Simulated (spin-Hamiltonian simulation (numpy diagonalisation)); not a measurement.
# A muon bound to an electron: polarisation and precession

Computed from the exact levels of a muon and an electron spin that couple to one another. The muon's hyperfine coupling is 2690 MHz, the same in all directions. In the right-hand plot larger points have a larger amplitude, and those under 0.02 are left out.

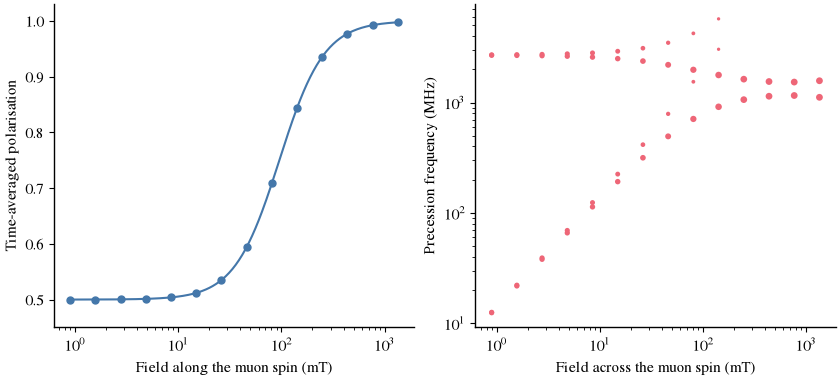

At low field half of the polarisation is lost to oscillations between muon and electron. A field along the spin restores it: P = 1/2 + x²/(2(1 + x²)) with x = B/B₀ (the line). B₀ is the hyperfine coupling over the summed gyromagnetic ratios, 95.5 mT here, and there P is 0.75. At 1345 mT across the spin two frequencies remain, 1115.0 and 1575.0 MHz; their sum is the hyperfine coupling.
